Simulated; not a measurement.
Nudged elastic band of WH₂Cl₃OF₃ (part 2 of 2)

Continued. System: WH₂Cl₃OF₃. Method: RKS PBE/def2-SVP. It belongs to a series of runs on one base structure; here: band between the two ends.

Geometry of the input (Å):
```
W  -0.0436  0.0627  -0.4167
F  0.1824  -0.1329  1.4557
Cl 2.2283  0.0638  -0.7072
O  -0.1240  1.9302  -0.2349
H  -0.8542  2.5483  -0.0330
F  -1.9162  0.1461  -0.1481
Cl -0.3021  -2.2305  -0.5461
F  -0.3042  0.1616  -2.2667
Cl 2.3222  -2.1598  2.8213
H  1.3503  -1.3233  2.6036
```

### What the program printed, continued
```
NEB iter  38: max|band force component| = 3.972e-2 eV/Å  barrier→ = 0.8606 eV  barrier← = 0.8756 eV  CI = image 3  Δτ_max = 0.0232 Å  (239 SCF iters)
the calculation of the forces begins
reference -49587.56311410 eV, -1822.3093327855 hartree; 51, 51 occupied and 101, 101 virtual orbitals, 1595 factors
1595 factors; their error is unknown
mean field -49587.01566926 eV, -1822.2892145589 hartree, gradient 2.1e-5 eV, S^2 0.000000; 1 other end points of the search recorded, 0 dependent functions left out
the calculation of the forces begins
reference -49587.01574157 eV, -1822.2892172162 hartree; 51, 51 occupied and 101, 101 virtual orbitals, 1595 factors
NEB iter  39: max|band force component| = 2.863e-2 eV/Å  barrier→ = 0.8606 eV  barrier← = 0.8756 eV  CI = image 3  Δτ_max = 0.0000 Å  (481 SCF iters)
```

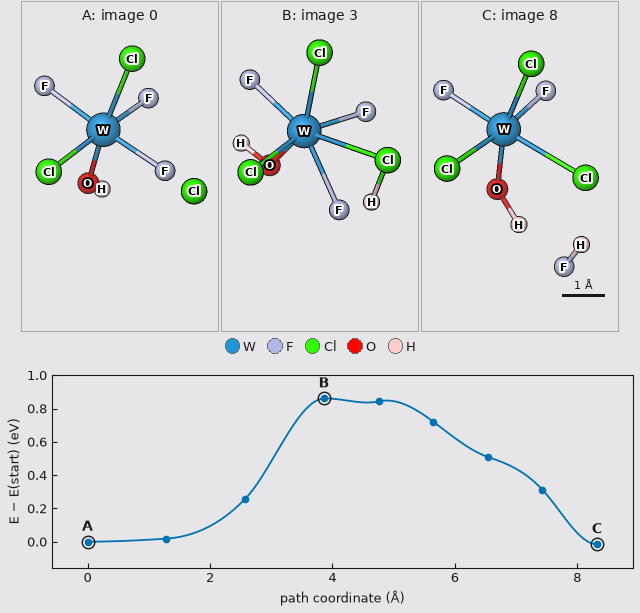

Images of the last band (counted from 0; ball-and-stick, seen at a tilt) above the energy along the path; the line is a cubic interpolation that uses the forces. The highest image is number 3, 0.861 eV above the start and 0.876 eV above the end (the climbing image); the end lies 0.015 eV below the start. The path is 8.32 Å long. The band converged in 39 iterations.

```
Total energy: -49587.01574157 eV, -1822.2892172162 hartree
Atom 0 at     0.161535    -0.158810    -0.045773 Å, force    -0.003788    -0.003162     0.001476 eV/Å
Atom 1 at     0.612539     0.502828     1.906739 Å, force    -0.002214     0.008288    -0.004368 eV/Å
Atom 2 at     2.409841     0.097200    -0.414556 Å, force     0.000992     0.001084    -0.000099 eV/Å
Atom 3 at    -0.238385     1.696046     0.043684 Å, force     0.006157     0.000049     0.014252 eV/Å
Atom 4 at    -0.570052     2.084898    -0.794224 Å, force    -0.004893     0.004287    -0.014614 eV/Å
Atom 5 at    -1.448691    -0.616662     0.790892 Å, force     0.000402     0.000805    -0.000567 eV/Å
Atom 6 at     0.070103    -2.200884    -1.190352 Å, force     0.000823    -0.000580    -0.000831 eV/Å
Atom 7 at    -0.390101     0.305578    -1.810889 Å, force    -0.001057     0.000410    -0.000620 eV/Å
Atom 8 at     1.024956    -2.023572     1.773249 Å, force     0.000279     0.013748     0.006718 eV/Å
Atom 9 at     0.907156    -0.620220     2.269029 Å, force     0.003298    -0.024930    -0.001348 eV/Å
Dipole moment:     0.021978     0.351179    -0.087606 e Å
this run last wrote the band of iteration 39 to [file]
```

### The last band as extended XYZ (Å, eV, eV/Å)
```
10
Properties=species:S:1:pos:R:3:forces:R:3 image=0 energy=-49587.87629
W    -0.0436    0.0627   -0.4167    0.0057  -0.0174  -0.0019
F     0.1824   -0.1329    1.4557   -0.0018   0.0009  -0.0007
Cl    2.2283    0.0638   -0.7072   -0.0033  -0.0020   0.0006
O    -0.1240    1.9302   -0.2349   -0.0054   0.0244   0.0049
H    -0.8542    2.5483   -0.0330    0.0078  -0.0116  -0.0029
F    -1.9162    0.1461   -0.1481   -0.0033  -0.0021  -0.0010
Cl   -0.3021   -2.2305   -0.5461   -0.0009   0.0051  -0.0008
F    -0.3042    0.1616   -2.2667   -0.0009   0.0015   0.0010
Cl    2.3222   -2.1598    2.8213    0.0040  -0.0020   0.0017
H     1.3503   -1.3233    2.6036   -0.0020   0.0033  -0.0010
10
Properties=species:S:1:pos:R:3:forces:R:3 image=1 energy=-49587.85753
W     0.0593    0.1367   -0.3489    0.0003   0.0008  -0.0075
F     0.5726    0.0625    1.4698   -0.0022  -0.0076  -0.0029
Cl    2.2690    0.3905   -0.9278   -0.0014   0.0037  -0.0076
O    -0.2531    1.9822   -0.2554    0.0017   0.0019  -0.0056
H    -0.9786    2.6045   -0.4538   -0.0073   0.0085   0.0141
F    -1.7271   -0.0863    0.2271   -0.0051   0.0117  -0.0130
Cl    0.1298   -2.1606   -0.5411    0.0009  -0.0002   0.0109
F    -0.4979    0.1964   -2.1401    0.0024  -0.0045  -0.0064
Cl    1.7088   -2.6275    2.8689    0.0092  -0.0069   0.0149
H     1.2561   -1.4321    2.6291    0.0016  -0.0073   0.0031
10
Properties=species:S:1:pos:R:3:forces:R:3 image=2 energy=-49587.61808
W     0.0774    0.0572   -0.1696   -0.0271   0.0713  -0.0451
F     0.6075    0.3307    1.6329   -0.0170  -0.0594  -0.0849
Cl    2.3207    0.2406   -0.6505   -0.0233   0.0483  -0.0588
O    -0.3065    1.9075   -0.1018   -0.0192   0.0729  -0.0519
H    -0.6879    2.3288   -0.8991   -0.0293   0.0824  -0.0446
F    -1.5425   -0.4500    0.6328   -0.0374   0.0570  -0.0701
Cl    0.1437   -2.1332   -0.9244    0.0391   0.0256   0.0873
F    -0.5566    0.3805   -1.9241   -0.0376   0.0273  -0.0458
Cl    1.3503   -2.4383    2.4054    0.0952  -0.1421   0.2213
H     1.1328   -1.1574    2.5262    0.0566  -0.1832   0.0927
10
Properties=species:S:1:pos:R:3:forces:R:3 image=3 energy=-49587.01567
W     0.1615   -0.1588   -0.0458   -0.0038  -0.0032   0.0015
F     0.6125    0.5028    1.9067   -0.0022   0.0083  -0.0044
Cl    2.4098    0.0972   -0.4146    0.0010   0.0011  -0.0001
O    -0.2384    1.6960    0.0437    0.0062   0.0000   0.0143
H    -0.5701    2.0849   -0.7942   -0.0049   0.0043  -0.0146
F    -1.4487   -0.6167    0.7909    0.0004   0.0008  -0.0006
Cl    0.0701   -2.2009   -1.1904    0.0008  -0.0006  -0.0008
F    -0.3901    0.3056   -1.8109   -0.0011   0.0004  -0.0006
Cl    1.0250   -2.0236    1.7732    0.0003   0.0137   0.0067
H     0.9072   -0.6202    2.2690    0.0033  -0.0249  -0.0013
10
Properties=species:S:1:pos:R:3:forces:R:3 image=4 energy=-49587.03319
W     0.1946   -0.3230   -0.1321    0.0139   0.0327  -0.0110
F     0.5285    0.6160    2.2774   -0.0091  -0.0160  -0.0304
Cl    2.4282    0.1032   -0.5154    0.0044  -0.0025   0.0234
O    -0.0866    1.5349    0.0952   -0.0282   0.0033  -0.0104
H    -0.4243    2.0091   -0.6942   -0.0101   0.0177  -0.0128
F    -1.4742   -0.6837    0.6453   -0.0003   0.0105   0.0202
Cl    0.2030   -2.2315   -1.4714   -0.0002   0.0024   0.0284
F    -0.5416    0.2417   -1.8126    0.0116   0.0033   0.0121
Cl    0.9538   -1.9551    1.5036    0.0008  -0.0197   0.0255
H     0.7575   -0.2452    2.6320    0.0171  -0.0317  -0.0449
10
Properties=species:S:1:pos:R:3:forces:R:3 image=5 energy=-49587.15476
W     0.1912   -0.4387   -0.3259    0.0047  -0.0386  -0.0713
F     0.5467    0.8479    2.8174    0.0147   0.0791   0.1787
Cl    2.4251   -0.0078   -0.7175   -0.0079  -0.0355  -0.0788
O    -0.0441    1.3567    0.1355    0.0133  -0.0546   0.0146
H    -0.3761    2.0728   -0.4453    0.0059   0.0208   0.0869
F    -1.5197   -0.8012    0.3667   -0.0150  -0.0404  -0.0812
Cl    0.2017   -2.3531   -1.6189   -0.0080  -0.0426  -0.0493
F    -0.4950    0.2368   -1.9702    0.0037  -0.0050  -0.0468
Cl    0.8966   -1.7688    1.4949   -0.0124   0.0616  -0.0032
H     0.7125   -0.0783    2.7911    0.0010   0.0554   0.0505
10
Properties=species:S:1:pos:R:3:forces:R:3 image=6 energy=-49587.36634
W     0.1714   -0.5162   -0.4743    0.0008   0.0005  -0.0224
F     0.6046    1.0395    3.0508   -0.0052   0.0346   0.0403
Cl    2.3729   -0.1777   -1.0833   -0.0039  -0.0203  -0.0492
O     0.0619    1.1923    0.2411    0.0053  -0.0432   0.0000
H    -0.2964    2.0899    0.1021    0.0128   0.0038   0.0910
F    -1.5871   -0.8635    0.1114   -0.0107  -0.0145  -0.0459
Cl    0.0925   -2.4929   -1.6694   -0.0006  -0.0235  -0.0066
F    -0.5099    0.2638   -2.0554    0.0060  -0.0010  -0.0176
Cl    0.8756   -1.6067    1.4752   -0.0012   0.0272   0.0031
H     0.7534    0.1379    2.8297   -0.0035   0.0363   0.0073
10
Properties=species:S:1:pos:R:3:forces:R:3 image=7 energy=-49587.56304
W     0.1343   -0.4976   -0.5801   -0.0104   0.0134  -0.0413
F     0.5746    1.1545    2.8980   -0.0472   0.0697  -0.0760
Cl    2.3274   -0.2131   -1.2414   -0.0142  -0.0011  -0.0632
O     0.0902    1.1629    0.2126    0.0051  -0.0344  -0.0496
H    -0.0553    1.8872    0.8496    0.0964  -0.0885   0.3685
F    -1.6362   -0.8009   -0.0024   -0.0157   0.0120  -0.0639
Cl    0.0514   -2.5733   -1.5903    0.0150  -0.0531   0.0435
F    -0.5265    0.2384   -2.1731    0.0010  -0.0320  -0.0607
Cl    0.8404   -1.5299    1.4334   -0.0093   0.0527  -0.0082
H     0.7386    0.2383    2.7215   -0.0208   0.0613  -0.0491
10
Properties=species:S:1:pos:R:3:forces:R:3 image=8 energy=-49587.89131
W     0.0471   -0.4255   -0.6459   -0.0063   0.0011   0.0004
F     0.6719    1.2312    2.7259    0.0029  -0.0083   0.0040
Cl    2.2195   -0.1347   -1.3765    0.0063  -0.0010  -0.0041
O     0.0755    1.1386    0.3128   -0.0003  -0.0024  -0.0019
H     0.2786    1.4144    1.2775   -0.0004   0.0001   0.0036
F    -1.7677   -0.7103   -0.2310   -0.0012  -0.0011  -0.0029
Cl    0.1080   -2.6242   -1.3709    0.0005   0.0043   0.0002
F    -0.5663    0.3014   -2.2535    0.0000  -0.0021   0.0013
Cl    0.7066   -1.3956    1.4855    0.0004  -0.0004   0.0050
H     0.7657    0.2711    2.6039   -0.0019   0.0099  -0.0057
```

### Key numbers

- outcome: converged
- highest image above the start: 0.861 eV
- highest image above the end: 0.876 eV
- wall time: 14 min (CPU time 52 min)
- peak memory: 0.29 GiB

Whether the highest image is a saddle point, and of what order, was not checked.

Hardware: 4 threads of Arm Neoverse V1. The host was shared with other jobs. The program was a development build.
